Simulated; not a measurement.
# Sc2As: one candidate structure

Aim: relax Sc2As from this start, fluorite type (Fm-3m, No. 225), and see where it ends.

Computed with an electronic-structure code (DFT r2SCAN, scalar-relativistic, plane waves, PAW, unless a step's input says otherwise).

## 1. The system as given

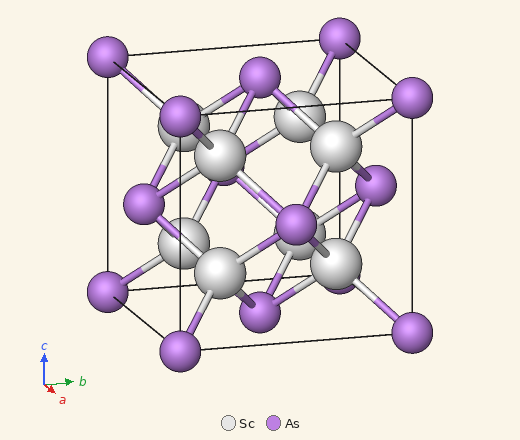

Start, viewed slightly off an axis; scandium white, arsenic purple. Atoms on the faces are drawn again on the opposite ones. The cell drawn here is the conventional one.

Coordinates:

```xyz
3
Lattice="0.0000 3.0752 3.0752 3.0752 0.0000 3.0752 3.0752 3.0752 0.0000" Properties=species:S:1:pos:R:3 pbc="T T T"
Sc    1.5376    1.5376    1.5376
Sc    4.6128    4.6128    4.6128
As    0.0000    0.0000    0.0000
```

## 2. Probe: one point at the start

The input, input.yaml:

```yaml
crystal:
  lattice:
    - [0.0, 3.07518993, 3.07518993]
    - [3.07518993, 0.0, 3.07518993]
    - [3.07518993, 3.07518993, 0.0]
  atoms:
    - { symbol: Sc, position: [0.25, 0.25, 0.25] }
    - { symbol: Sc, position: [0.75, 0.75, 0.75] }
    - { symbol: As, position: [0.0, 0.0, 0.0] }
basis:
  ecutwfc: 500
kpoints:
  mp_grid: { grid: [6, 6, 6] }
hamiltonian:
  xc: r2scan
scf:
  occupations: { method: gaussian, width: 0.1 }
  lower_state_search: "off"
output:
  forces: true
  stress: true
  eigenvalues: true
```

On the command line:

```console
> dft run input.yaml --threads 1 --pin off --max-ram 2560MiB --backend cpu --events-out ev --progress --plain --runs-dir out
```

The program printed, cut to the lines that bear on the results:

```text
[...]
SCF converged after 8 iterations
Free energy (F): -9148.268667 eV
[...]
E sigma→0 (E₀):  -9148.257722 eV
Entropy (-TS):   -0.021891 eV (-7.297 meV/atom)
Fermi energy:    12.792217 eV
[...]
--- Forces (eV/Å), atoms counted from 1 ---
  atom   1  Sc    -0.00000000    -0.00000000    -0.00000000
  atom   2  Sc     0.00000000     0.00000000    -0.00000000
  atom   3  As    -0.00000000     0.00000000    -0.00000000
[...]
--- Stress (GPa, compression-positive) ---
       10.394305       0.000000       0.000000
        0.000000      10.394305       0.000000
       -0.000000      -0.000000      10.394305
  P = ⅓ Tr σ = 10.3943 GPa (103.943 kbar)
--- Band table (eV; the first three rows and the last of 16) ---
  k-point 0: bands = ["-38.8963", "-38.7636", "-23.8319", "-23.8319", "-23.8319", "-23.8051", "-23.8051", "-16.7018", "-16.7018", "-16.7018", "-16.4158", "-16.4158", "-16.4158", "-0.3075", "8.4068", "8.4068", "8.4068", "11.8419", "11.8419", "13.1540", "16.1620", "16.1620", "16.1620"]
[...]
```

Run time: 4.8 s. Hardware: 1 thread of Arm Neoverse V1, shared host; peak memory 0.46 GiB.

The probe gives pressure 10.4 GPa, largest force 0.00 eV/Å, gap on this mesh none (metal). With stress or forces this large, a rough relaxation on a coarse mesh goes ahead of the careful one.

## 3. Coarse relaxation

Changes to input.yaml since step 2:

```diff
@@ -22 +22,6 @@
   eigenvalues: true
+relax:
+  adjacent_minimum: "off"
+  f_tol: 0.04
+  max_steps: 70
+  cell: { stress_tol: 0.4 }
```

On the command line:

```console
> dft run input.yaml --threads 1 --pin off --max-ram 2560MiB --backend cpu --events-out ev --progress --plain --runs-dir out
```

The program printed:

```text
Warning: RAYON_NUM_THREADS=1 ignored (pool sized by the plan → 1); use --threads N
Engine: dft, aarch64-unknown-linux-gnu
Pseudopotentials: kind: paw
Pseudopotential: Sc, paw, valence charge 11, recommended cutoff 500 eV (meta_gga), Sc.paw
Pseudopotential: As, paw, valence charge 15, recommended cutoff 500 eV (meta_gga), As.paw
Functional definition: r2SCAN
  parameter k0 = 0.174
  parameter k1 = 0.065
  parameter a1 = 4.9479
  exchange = r2scan_x(k0 = k0, k1 = k1, a1 = a1)
  correlation = r2scan_c
Crystal: 3 atoms, lattice volume = 58.163 Å³
Basis set: ecut = 500 eV, 1459 PW (Γ), exchange–correlation on 128×128×128 points (64 copies of the dense FFT grid, shifted against one another)
Bands: 23, of which v1, the nominal top of the filled ones, is band 19 counted from 1 (18 counted from 0)
Symmetry: 48 space group operations
Space group: Fm-3m (ITA 225), of the structure as read, at distance tolerance 3.9e-5 Å
k-points: 16 of 216
Non-local potential: Sc, projectors of the file, l = 0: 3, l = 1: 2, l = 2: 3, l = 3: 1
Non-local potential: As, projectors of the file, l = 0: 2, l = 1: 2, l = 2: 3, l = 3: 1
PAW form: soft (Blöchl's): semilocal exchange-correlation on the pseudo side does not see the compensation charge
PAW frozen core: Sc, regenerated for the run's functional (the file was generated under x = pbe(κ = 0.804, μ = 0.2195149727645171), c = pbe(β = 0.06672455060314922))
PAW frozen core: As, regenerated for the run's functional (the file was generated under x = pbe(κ = 0.804, μ = 0.2195149727645171), c = pbe(β = 0.06672455060314922))
PAW one-centre angular grid: Sc, 590 points (default); XC on 160 Gauss nodes
PAW one-centre angular grid: As, 590 points (default); XC on 160 Gauss nodes
Initial density: superposition of atomic densities (neutral atoms: chi_scale 0, normalization atom), corrected by the library's trained network
Initial wavefunctions: pseudopotential atomic-orbital guess
Functional: x = r2scan, c = r2scan; τ floored in thin density (d = 2e-4 eV/Å³)
SCF iter   1: F=-9148.245226 eV  HF=-9148.150480 eV  |F-HF|=9.47e-2  |Δ(HF+E_count)|=         —  Δρ=7.14e-3  dr2=2.57e-2  dr2_τ=2.47e-2  ethr=1.77e-3  ⟨swp⟩=4.5  Hψ=1588  notcnv=0
preconditioner: auto → Kerker (q_TF=auto, 2.530 Å⁻¹)  [metal: Δε(μ)=0.031 eV  Ē_g=6.456 eV  σ=0.100 eV  W_gap=0.17  n_scr=14 (ndim 8)  ℏωp=16.1 eV  f_vac=0.000  D(μ)=4.03/eV (n_scr^D=58)]
SCF iter   2: F=-9148.265953 eV  HF=-9148.267529 eV  |F-HF|=1.58e-3  |Δ(HF+E_count)|=   1.17e-1  Δρ=3.65e-3  dr2=7.29e-3  dr2_τ=2.81e-4  ethr=6.96e-5  ⟨swp⟩=2.0  Hψ=899  notcnv=0
SCF iter   3: F=-9148.268162 eV  HF=-9148.268124 eV  |F-HF|=3.86e-5  |Δ(HF+E_count)|=   5.95e-4  Δρ=1.56e-3  dr2=1.60e-3  dr2_τ=7.43e-5  ethr=1.97e-5  ⟨swp⟩=2.0  Hψ=503  notcnv=0
SCF iter   4: F=-9148.268635 eV  HF=-9148.268591 eV  |F-HF|=4.35e-5  |Δ(HF+E_count)|=   4.68e-4  Δρ=4.26e-4  dr2=1.01e-4  dr2_τ=7.14e-6  ethr=4.33e-6  ⟨swp⟩=2.0  Hψ=524  notcnv=0
SCF iter   5: F=-9148.268666 eV  HF=-9148.268657 eV  |F-HF|=9.17e-6  |Δ(HF+E_count)|=   6.55e-5  Δρ=1.42e-4  dr2=1.36e-5  dr2_τ=1.94e-7  ethr=2.72e-7  ⟨swp⟩=2.0  Hψ=700  notcnv=0
SCF iter   6: F=-9148.268667 eV  HF=-9148.268667 eV  |F-HF|=5.12e-7  |Δ(HF+E_count)|=   9.83e-6  Δρ=4.59e-5  dr2=9.70e-7  dr2_τ=4.49e-8  ethr=3.67e-8  ⟨swp⟩=2.0  Hψ=561  notcnv=0
SCF iter   7: F=-9148.268667 eV  HF=-9148.268667 eV  |F-HF|=1.96e-8  |Δ(HF+E_count)|=   6.24e-7  Δρ=1.04e-5  dr2=1.13e-7  dr2_τ=1.33e-9  ethr=2.62e-9  ⟨swp⟩=2.9  Hψ=661  notcnv=0
SCF iter   8: F=-9148.268667 eV  HF=-9148.268667 eV  |F-HF|=1.11e-9  |Δ(HF+E_count)|=   3.59e-8  Δρ=3.86e-6  dr2=1.42e-8  dr2_τ=1.54e-10  ethr=2.70e-10  ⟨swp⟩=4.3  Hψ=1177  notcnv=0
SCF 1 converged in 8 iterations: F = -9148.268667 eV  dr2 = 1.42e-8
relax step   1: F+E_penalty+E_count = -9148.26866748 eV  Δ(F+E_penalty+E_count) = +0.000e0 eV  max|allowed force component| = 1.388e-17 eV/Å  Δτ_max = 0.0000 Å  P = +10.394 GPa  Ω = 58.163 Å³  (8 SCF iters, dr2 threshold 1.00e-7 eV, accepted)
Crystal: 3 atoms, lattice volume = 67.119 Å³
Basis set: ecut = 500 eV, 1687 PW (Γ), exchange–correlation on 128×128×128 points (64 copies of the dense FFT grid, shifted against one another)
Initial density: handed on by an earlier stage of this run
Initial wavefunctions: those handed on with the density
iter 1 solved again at ethr=4.97e-5 eV; its pass at ethr=3.10e-3 eV (dr2=1.84e-2 eV) is discarded
SCF iter   1: F=-9148.392085 eV  HF=-9147.936999 eV  |F-HF|=4.55e-1  |Δ(HF+E_count)|=         —  Δρ=4.50e-3  dr2=2.00e-2  dr2_τ=3.15e-1  ethr=4.97e-5  ⟨swp⟩=2.1  Hψ=2485  notcnv=0
preconditioner: auto → Kerker (q_TF=auto, 2.470 Å⁻¹)  [metal: Δε(μ)=0.074 eV  Ē_g=5.942 eV  σ=0.100 eV  W_gap=0.39  n_scr=14 (ndim 8)  ℏωp=15.0 eV  f_vac=0.000  D(μ)=3.22/eV (n_scr^D=26)]
SCF iter   2: F=-9148.414105 eV  HF=-9148.417338 eV  |F-HF|=3.23e-3  |Δ(HF+E_count)|=   4.80e-1  Δρ=3.19e-3  dr2=1.03e-2  dr2_τ=9.21e-5  ethr=4.97e-5  ⟨swp⟩=2.1  Hψ=801  notcnv=0
SCF iter   3: F=-9148.416080 eV  HF=-9148.415830 eV  |F-HF|=2.50e-4  |Δ(HF+E_count)|=   1.51e-3  Δρ=1.70e-3  dr2=3.15e-3  dr2_τ=6.23e-5  ethr=2.78e-5  ⟨swp⟩=2.9  Hψ=672  notcnv=0
SCF iter   4: F=-9148.416204 eV  HF=-9148.416339 eV  |F-HF|=1.36e-4  |Δ(HF+E_count)|=   5.09e-4  Δρ=6.78e-4  dr2=8.21e-4  dr2_τ=1.42e-5  ethr=8.51e-6  ⟨swp⟩=2.0  Hψ=670  notcnv=0
SCF iter   5: F=-9148.416361 eV  HF=-9148.416432 eV  |F-HF|=7.12e-5  |Δ(HF+E_count)|=   9.25e-5  Δρ=4.35e-4  dr2=2.51e-4  dr2_τ=6.44e-6  ethr=2.22e-6  ⟨swp⟩=2.0  Hψ=685  notcnv=0
SCF iter   6: F=-9148.416419 eV  HF=-9148.416421 eV  |F-HF|=1.95e-6  |Δ(HF+E_count)|=   1.06e-5  Δρ=2.31e-4  dr2=6.54e-5  dr2_τ=1.01e-6  ethr=6.78e-7  ⟨swp⟩=2.0  Hψ=636  notcnv=0
SCF iter   7: F=-9148.416445 eV  HF=-9148.416443 eV  |F-HF|=2.25e-6  |Δ(HF+E_count)|=   2.12e-5  Δρ=6.35e-5  dr2=2.68e-6  dr2_τ=1.53e-7  ethr=1.77e-7  ⟨swp⟩=2.0  Hψ=461  notcnv=0
SCF iter   8: F=-9148.416446 eV  HF=-9148.416446 eV  |F-HF|=1.63e-7  |Δ(HF+E_count)|=   3.67e-6  Δρ=1.43e-5  dr2=1.04e-7  dr2_τ=5.10e-9  ethr=8.11e-10  ⟨swp⟩=4.2  Hψ=1907  notcnv=0
SCF 2 converged in 8 iterations: F = -9148.416446 eV  dr2 = 1.04e-7
relax step   2: F+E_penalty+E_count = -9148.41644648 eV  Δ(F+E_penalty+E_count) = -1.478e-1 eV  max|allowed force component| = 9.252e-17 eV/Å  Δτ_max = 0.0000 Å  P = -3.367 GPa  Ω = 67.119 Å³  energy of the carried Pulay correction = -3.678e-3 eV  (8 SCF iters, dr2 threshold 3.00e-7 eV, accepted)
Crystal: 3 atoms, lattice volume = 64.683 Å³
Basis set: ecut = 500 eV, 1639 PW (Γ), exchange–correlation on 128×128×128 points (64 copies of the dense FFT grid, shifted against one another)
iter 1 solved again at ethr=3.04e-6 eV; its pass at ethr=3.10e-3 eV (dr2=1.13e-3 eV) is discarded
SCF iter   1: F=-9148.445585 eV  HF=-9148.405009 eV  |F-HF|=4.06e-2  |Δ(HF+E_count)|=         —  Δρ=1.06e-3  dr2=1.20e-3  dr2_τ=1.87e-2  ethr=3.04e-6  ⟨swp⟩=2.0  Hψ=2319  notcnv=0
preconditioner: auto → Kerker (q_TF=auto, 2.486 Å⁻¹)  [metal: Δε(μ)=0.042 eV  Ē_g=6.032 eV  σ=0.100 eV  W_gap=0.23  n_scr=14 (ndim 8)  ℏωp=15.3 eV  f_vac=0.000  D(μ)=3.49/eV (n_scr^D=26)]
SCF iter   2: F=-9148.447409 eV  HF=-9148.447481 eV  |F-HF|=7.15e-5  |Δ(HF+E_count)|=   4.25e-2  Δρ=7.19e-4  dr2=4.41e-4  dr2_τ=6.79e-6  ethr=3.04e-6  ⟨swp⟩=2.1  Hψ=769  notcnv=0
SCF iter   3: F=-9148.447494 eV  HF=-9148.447480 eV  |F-HF|=1.38e-5  |Δ(HF+E_count)|=   5.56e-7  Δρ=3.46e-4  dr2=1.05e-4  dr2_τ=3.14e-6  ethr=1.19e-6  ⟨swp⟩=3.0  Hψ=712  notcnv=0
SCF iter   4: F=-9148.447495 eV  HF=-9148.447497 eV  |F-HF|=1.45e-6  |Δ(HF+E_count)|=   1.65e-5  Δρ=1.24e-4  dr2=2.39e-5  dr2_τ=6.89e-7  ethr=2.83e-7  ⟨swp⟩=2.0  Hψ=631  notcnv=0
SCF iter   5: F=-9148.447499 eV  HF=-9148.447500 eV  |F-HF|=6.01e-7  |Δ(HF+E_count)|=   3.19e-6  Δρ=5.93e-5  dr2=4.87e-6  dr2_τ=6.16e-8  ethr=6.46e-8  ⟨swp⟩=2.0  Hψ=628  notcnv=0
SCF iter   6: F=-9148.447500 eV  HF=-9148.447500 eV  |F-HF|=3.40e-8  |Δ(HF+E_count)|=   4.22e-7  Δρ=3.54e-5  dr2=1.18e-6  dr2_τ=1.45e-8  ethr=1.32e-8  ⟨swp⟩=2.0  Hψ=636  notcnv=0
SCF iter   7: F=-9148.447501 eV  HF=-9148.447501 eV  |F-HF|=1.21e-7  |Δ(HF+E_count)|=   5.72e-7  Δρ=9.76e-6  dr2=6.30e-8  dr2_τ=9.22e-10  ethr=8.11e-10  ⟨swp⟩=5.6  Hψ=1610  notcnv=0
SCF 3 converged in 7 iterations: F = -9148.447501 eV  dr2 = 6.30e-8
relax step   3: F+E_penalty+E_count = -9148.44750112 eV  Δ(F+E_penalty+E_count) = -3.105e-2 eV  max|allowed force component| = 1.056e-16 eV/Å  Δτ_max = 0.0000 Å  P = -0.509 GPa  Ω = 64.683 Å³  energy of the carried Pulay correction = -2.730e-3 eV  (7 SCF iters, dr2 threshold 3.00e-7 eV, accepted)
Crystal: 3 atoms, lattice volume = 64.268 Å³
iter 1 solved again at ethr=1.69e-7 eV; its pass at ethr=3.10e-3 eV (dr2=6.25e-5 eV) is discarded
SCF iter   1: F=-9148.448231 eV  HF=-9148.447052 eV  |F-HF|=1.18e-3  |Δ(HF+E_count)|=         —  Δρ=2.03e-4  dr2=4.55e-5  dr2_τ=5.85e-4  ethr=1.69e-7  ⟨swp⟩=2.1  Hψ=2104  notcnv=0
preconditioner: auto → Kerker (q_TF=auto, 2.488 Å⁻¹)  [metal: Δε(μ)=0.040 eV  Ē_g=6.061 eV  σ=0.100 eV  W_gap=0.22  n_scr=14 (ndim 8)  ℏωp=15.4 eV  f_vac=0.000  D(μ)=3.58/eV (n_scr^D=26)]
SCF iter   2: F=-9148.448287 eV  HF=-9148.448291 eV  |F-HF|=3.94e-6  |Δ(HF+E_count)|=   1.24e-3  Δρ=1.38e-4  dr2=1.80e-5  dr2_τ=1.97e-7  ethr=1.23e-7  ⟨swp⟩=2.1  Hψ=677  notcnv=0
SCF iter   3: F=-9148.448290 eV  HF=-9148.448290 eV  |F-HF|=4.54e-7  |Δ(HF+E_count)|=   1.03e-6  Δρ=6.68e-5  dr2=4.29e-6  dr2_τ=1.32e-7  ethr=4.87e-8  ⟨swp⟩=3.0  Hψ=668  notcnv=0
SCF iter   4: F=-9148.448290 eV  HF=-9148.448290 eV  |F-HF|=3.27e-10  |Δ(HF+E_count)|=   6.66e-7  Δρ=2.63e-5  dr2=1.09e-6  dr2_τ=3.03e-8  ethr=1.16e-8  ⟨swp⟩=2.0  Hψ=626  notcnv=0
SCF iter   5: F=-9148.448290 eV  HF=-9148.448290 eV  |F-HF|=1.84e-8  |Δ(HF+E_count)|=   1.87e-7  Δρ=1.22e-5  dr2=1.91e-7  dr2_τ=2.73e-9  ethr=8.11e-10  ⟨swp⟩=2.6  Hψ=1416  notcnv=0
SCF 4 converged in 5 iterations: F = -9148.448290 eV  dr2 = 1.91e-7
relax step   4: F+E_penalty+E_count = -9148.44829041 eV  Δ(F+E_penalty+E_count) = -7.893e-4 eV  max|allowed force component| = 5.937e-17 eV/Å  Δτ_max = 0.0000 Å  P = +0.029 GPa  Ω = 64.268 Å³  energy of the carried Pulay correction = -2.565e-3 eV  (5 SCF iters, dr2 threshold 3.00e-7 eV, accepted)
Basis set: ecut = 500 eV, 1639 PW (Γ), exchange–correlation on 144×144×144 points (64 copies of the dense FFT grid, shifted against one another)
Initial wavefunctions: pseudopotential atomic-orbital guess (no wavefunctions were taken with the density)
iter 1 solved again at ethr=4.99e-8 eV; its pass at ethr=3.10e-3 eV (dr2=1.85e-5 eV) is discarded
SCF iter   1: F=-9148.451307 eV  HF=-9148.451281 eV  |F-HF|=2.54e-5  |Δ(HF+E_count)|=         —  Δρ=2.48e-4  dr2=4.54e-6  dr2_τ=4.08e-5  ethr=4.99e-8  ⟨swp⟩=3.6  Hψ=2499  notcnv=0
preconditioner: auto → Kerker (q_TF=auto, 2.488 Å⁻¹)  [metal: Δε(μ)=0.041 eV  Ē_g=6.063 eV  σ=0.100 eV  W_gap=0.22  n_scr=14 (ndim 8)  ℏωp=15.4 eV  f_vac=0.000  D(μ)=3.58/eV (n_scr^D=26)]
SCF iter   2: F=-9148.451303 eV  HF=-9148.451297 eV  |F-HF|=6.86e-6  |Δ(HF+E_count)|=   1.54e-5  Δρ=1.33e-4  dr2=1.43e-6  dr2_τ=1.78e-6  ethr=1.23e-8  ⟨swp⟩=2.0  Hψ=696  notcnv=0
SCF iter   3: F=-9148.451305 eV  HF=-9148.451305 eV  |F-HF|=4.95e-8  |Δ(HF+E_count)|=   8.31e-6  Δρ=1.90e-5  dr2=8.12e-8  dr2_τ=3.33e-8  ethr=3.86e-9  ⟨swp⟩=2.0  Hψ=554  notcnv=0
SCF iter   4: F=-9148.451305 eV  HF=-9148.451305 eV  |F-HF|=1.15e-8  |Δ(HF+E_count)|=   7.40e-8  Δρ=3.91e-6  dr2=1.96e-8  dr2_τ=9.26e-10  ethr=2.20e-10  ⟨swp⟩=2.0  Hψ=637  notcnv=0
SCF iter   5: F=-9148.451305 eV  HF=-9148.451305 eV  |F-HF|=3.84e-9  |Δ(HF+E_count)|=   1.15e-8  Δρ=2.32e-6  dr2=7.47e-9  dr2_τ=7.90e-11  ethr=5.29e-11  ⟨swp⟩=2.0  Hψ=444  notcnv=0
SCF iter   6: F=-9148.451305 eV  HF=-9148.451305 eV  |F-HF|=1.24e-10  |Δ(HF+E_count)|=   5.48e-9  Δρ=6.31e-7  dr2=4.37e-10  dr2_τ=1.08e-11  ethr=5.19e-12  ⟨swp⟩=2.8  Hψ=1219  notcnv=0
SCF 5 converged in 6 iterations: F = -9148.451305 eV  dr2 = 4.37e-10
relax step   5: F+E_penalty+E_count = -9148.45130502 eV  Δ(F+E_penalty+E_count) = -3.015e-3 eV  max|allowed force component| = 6.630e-17 eV/Å  Δτ_max = 0.0000 Å  P = +0.052 GPa  Ω = 64.268 Å³  stress off target by 5.16e-2 GPa  SCF on the basis re-selected at this cell (its energy is not comparable with the rows above)  (6 SCF iters)
basis re-selected at this cell: Δ(F+E_penalty+E_count) = -3.015e-3 eV, ΔP = +0.023 GPa vs the last step (what re-selecting the basis moved, of the pressure what is left beyond the Pulay correction that the steps carried, after the strain that the cell walked since its last selection, with what the two solves' SCF thresholds leave and, on support functions, any second-order correction that the steps lacked; it is no measure of the basis error at this ecutwfc). The dense FFT grid was sized anew with the basis: this SCF ran on 36×36×36 points, the steps before it on 32×32×32, so part of this shift can come from that change (see relax.cell in the input reference). This SCF's stress stands 5.16e-2 GPa from its target on what of the cell is left free (relax.cell.stress_tol is 4.00e-1 GPa) and its largest allowed force component is 6.63e-17 eV/Å (relax.f_tol is 4.00e-2 eV/Å): within both
SCF converged after 6 iterations
Free energy (F): -9148.451305 eV
Harris-Foulkes:  -9148.451305 eV  (|F-HF|=1.24e-10)
Internal energy: -9148.433392 eV  (E = F + TS)
E sigma→0 (E₀):  -9148.442348 eV
Entropy (-TS):   -0.017913 eV (-5.971 meV/atom)
Fermi energy:    11.423719 eV
--- Per-component energies (eV) ---
  E_band       = -557.959076
  E_kinetic    = 631.445618
  E_local      = -3482.559320  (includes V_loc(G=0)·N_el)
  E_nonlocal   = -503.484693
  E_hartree    = 1585.811272
  E_xc         = -277.300221
  E_vxc        = -371.372627  (∫ρ·V_xc dr)
  E_paw        = -3778.036068  (= ΣΔE_a)
  E_vpaw       = -26.802430  (= ΣTr[D̂ρ^β])
  E_aug_tail   = 0.000004  (compensation charges beyond the density's cutoff)
  E_vtau       = 23.192246  (kinetic-family band-sum trace: ∫τ·v_τ [+ j·A + Jᵃ·Aᵃ] dr)
  E_ewald      = -3322.375592
  E_core_change = -1.934392  (= ΣΔE_core)
  E_smearing   = -0.017913  (= −TS)
  E_closure    = 0.000000  (closes the sum)
  Σ components = -9148.451305   (vs F -9148.451305, Δ=0.00e0)
--- Forces (eV/Å), atoms counted from 1 ---
  atom   1  Sc    -0.00000000     0.00000000     0.00000000
  atom   2  Sc     0.00000000    -0.00000000    -0.00000000
  atom   3  As    -0.00000000    -0.00000000     0.00000000
  max |Σ_I F_I| component: 9.25e-18 eV/Å
--- Stress (GPa, compression-positive) ---
        0.051561      -0.000000      -0.000000
       -0.000000       0.051561      -0.000000
       -0.000000       0.000000       0.051561
  P = ⅓ Tr σ = 0.0516 GPa (0.516 kbar)
--- Band table (eV; the first three rows and the last of 16) ---
  k-point 0: bands = ["-40.5102", "-40.4229", "-25.2120", "-25.2120", "-25.2120", "-25.1917", "-25.1917", "-18.2688", "-18.2688", "-18.2688", "-18.0579", "-18.0579", "-18.0579", "-1.3439", "7.3472", "7.3472", "7.3472", "10.6218", "10.6218", "11.3799", "14.4466", "14.4466", "14.4466"]
  k-point 1: bands = ["-40.5041", "-40.4285", "-25.2118", "-25.2118", "-25.2111", "-25.1917", "-25.1917", "-18.2615", "-18.2561", "-18.2561", "-18.0787", "-18.0733", "-18.0733", "-1.1931", "6.8952", "7.4496", "7.4496", "10.7751", "10.7751", "12.3279", "13.6925", "13.9920", "13.9920"]
  k-point 2: bands = ["-40.4877", "-40.4441", "-25.2113", "-25.2113", "-25.2094", "-25.1917", "-25.1917", "-18.2370", "-18.2205", "-18.2205", "-18.1302", "-18.1144", "-18.1144", "-0.8739", "6.2920", "7.6652", "7.6652", "11.2369", "11.2369", "12.5076", "13.2255", "13.2255", "13.4917"]
  k-point 15: bands = ["-40.4726", "-40.4582", "-25.2103", "-25.2098", "-25.2089", "-25.1919", "-25.1915", "-18.3630", "-18.3311", "-18.2471", "-18.1004", "-18.0200", "-18.0082", "-0.5148", "6.3396", "7.3345", "7.9001", "9.9229", "11.3844", "11.5956", "13.0850", "13.1444", "13.2192"]
--- Relaxed structure (4 steps of the walk, 4 accepted, 1 SCFs on fresh bases) ---
  F+E_penalty+E_count = -9148.45130502 eV   max|allowed force component| = 6.630e-17 eV/Å   (the final SCF, on the basis selected at the relaxed cell)
  cell:  # Å, volume = 64.2680 Å³
    - [4.076297626316471e-34, 3.179226709625184, 3.179226709625184]
    - [3.179226709625184, -3.0572232197373543e-34, 3.179226709625184]
    - [3.179226709625184, 3.179226709625184, -5.095372032895589e-34]
  atoms:
    - { symbol: Sc, position: [0.25, 0.25, 0.25] }
    - { symbol: Sc, position: [0.7499999999999999, 0.7499999999999999, 0.7499999999999999] }
    - { symbol: As, position: [-1.0484258650826582e-33, 1.8290643410287116e-33, 5.91029444388754e-34] }
```

It took 25 s on 1 thread of Arm Neoverse V1, shared host; peak memory 0.55 GiB.

The steps of the relaxation:

```csv
step,E - E(step 1) (eV/cell),largest force component (eV/Å),pressure (GPa),volume (Å³)
1,0.0000,0.0000,10.39,58.16
2,-0.1478,0.0000,-3.37,67.12
3,-0.1788,0.0000,-0.51,64.68
4,-0.1796,0.0000,0.03,64.27
5,-0.1826,0.0000,0.05,64.27
```

Step 1 is the start. Step 5 repeats the geometry before it on a plane-wave basis chosen anew for that cell, so its energy need not be comparable with the rows above.

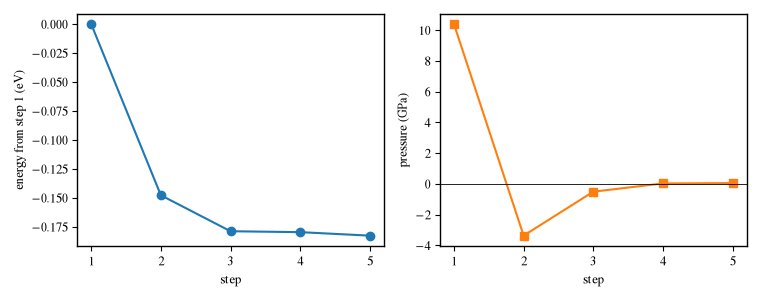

Energy and pressure along the relaxation.

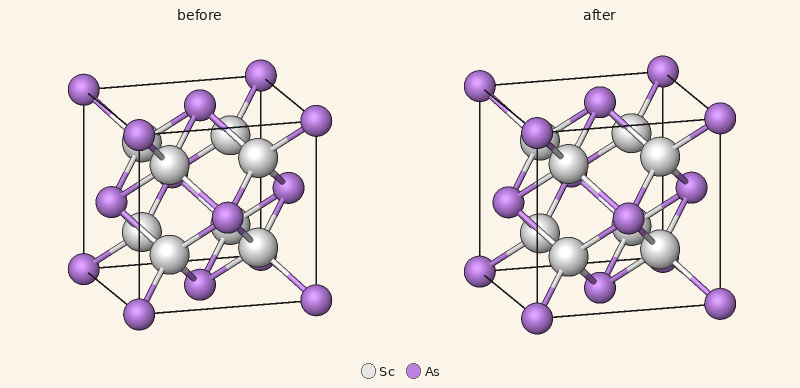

Before and after, at one scale.

Lengths and angles in the start's conventional setting:

|  | before | after | change |
| --- | --- | --- | --- |
| a (Å) | 6.150 | 6.358 | +3.4 % |
| b (Å) | 6.150 | 6.358 | +3.4 % |
| c (Å) | 6.150 | 6.358 | +3.4 % |
| volume (Å³/atom) | 19.39 | 21.42 | +10.5 % |
| shortest distance (Å) | 2.663 | 2.753 | +3.4 % |
| space group (0.01 Å) | Fm-3m | Fm-3m | same |

Forces and stress were held to the start's 48 operations: a distortion of lower symmetry was not tested.

[end of part 1 of 2]
